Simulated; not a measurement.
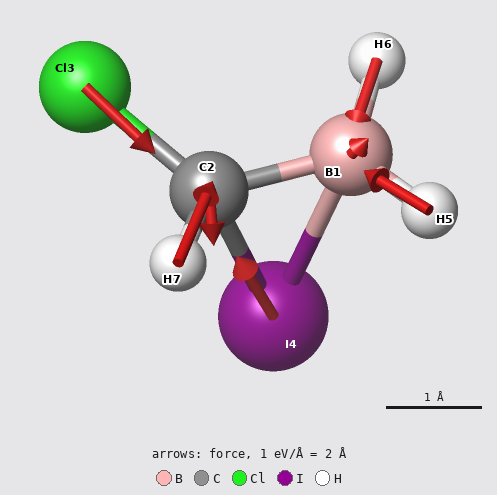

Starting geometry of CH3BClI with the computed forces as red arrows. A ball-and-stick model, seen at a tilt.

The start comes from PBE-D4/def2-SVP.

Method: RKS PBE0-D4/def2-TZVP.

Input file:
```yaml
crystal:
  periodic: [false, false, false]
  atoms:
    - {symbol: B, position_ang: [-0.283106, 0.829916, 0.050109]}
    - {symbol: C, position_ang: [0.569275, -0.469762, -0.060447]}
    - {symbol: Cl, position_ang: [1.253531, -1.263449, 1.328480]}
    - {symbol: I, position_ang: [-1.586798, -1.150505, -0.599122]}
    - {symbol: H, position_ang: [-0.331797, 1.549206, -0.928439]}
    - {symbol: H, position_ang: [-0.683552, 1.183719, 1.138097]}
    - {symbol: H, position_ang: [1.123647, -0.746925, -0.974179]}
basis:
  gaussian: {orbitals: def2-TZVP}
hamiltonian: {xc: pbe0, dispersion: d4}
relax: {f_tol: 0.005, max_steps: 150}
```

Run as
```bash
dft run in.yaml --threads 2 --pin off --events-out ev --progress --plain --max-ram 4352MiB
```

Is this structure relaxed? If not, where do the atoms go?

Answer. It isn't relaxed: the largest force vector, on H7, is 0.64 eV/Å. The final displacements follow the starting forces only in part (cosine between the two patterns 0.70). The atom that moves furthest after the best rigid fit is I4 (0.068 Å). Largest moves by element: I 0.068 Å, Cl 0.045 Å, C 0.040 Å, H 0.038 Å, B 0.024 Å. Near-neighbour distances that change, for instance: C2–I4 2.324 → 2.236 Å, B1–H5 1.215 → 1.194 Å, B1–H6 1.212 → 1.191 Å, C2–H7 1.104 → 1.085 Å. Among the angles between lasting bonds that change: C2–B1–I4 66.4° → 62.8°, B1–C2–I4 75.7° → 79.2°. Over 5 accepted moves (6 points after the start) the energy falls by 1.11 kcal/mol. The largest force component goes from 0.53 to 0.0043 eV/Å. The line search rejected the trial step at point 4 of the run, counted from 0. The run took 38 s on 2 threads of Arm Neoverse V1, with other jobs on the host.
